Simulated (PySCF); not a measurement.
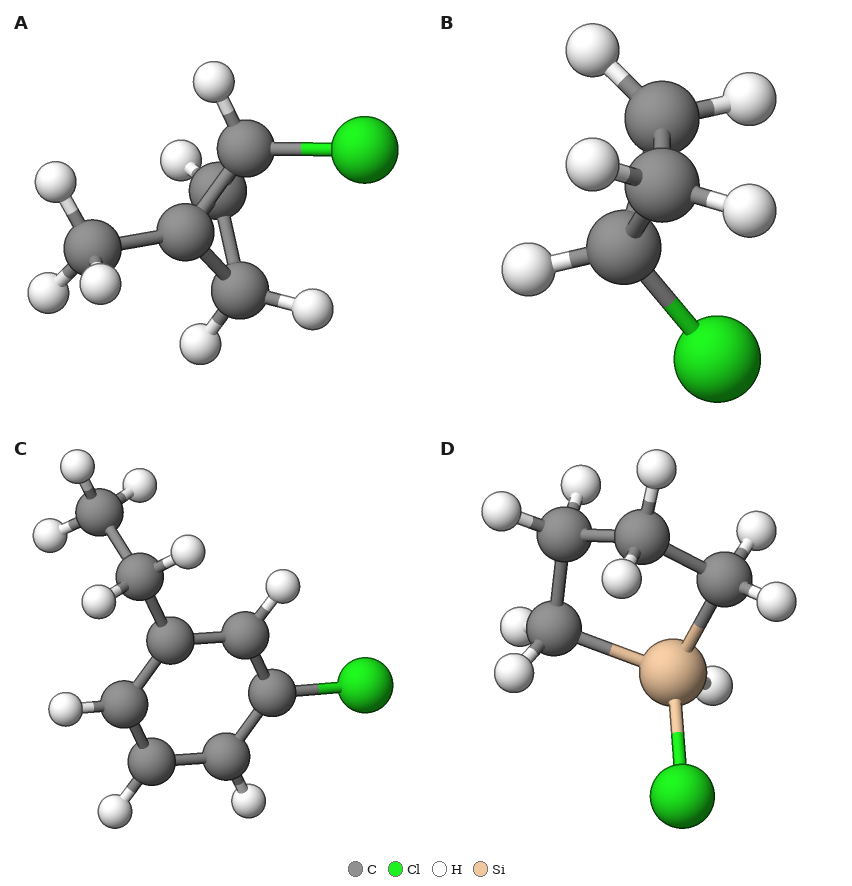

(Drawn from a calculation with PySCF.)

```xyz
13
charge 0, multiplicity 1
C     1.8608    1.5880    0.1822
C     1.8518    0.7425    1.4069
C     0.7164    0.1852    2.2022
C     1.7790   -0.7247    1.6785
C     2.9534    0.0533    2.1069
Cl    3.3409    0.3426    3.8371
H     1.8935    2.6577    0.4412
H     0.9527    1.4164   -0.4160
H     2.7365    1.3662   -0.4467
H     0.6691    0.3753    3.2821
H    -0.2544    0.1519    1.6944
H     1.7127   -1.5973    1.0287
H     3.8887   -0.0834    1.5556
```

### Which picture belongs to the input above?

A. The file holds C5H7Cl, `C[C@@]12C[C@@H]1[C@@H]2Cl`.

Cost: 4 timed runs behind this (inputs of 9 to 18 atoms) needed 6.1 s to 1.7 min of wall time each, on one thread (processor not recorded).
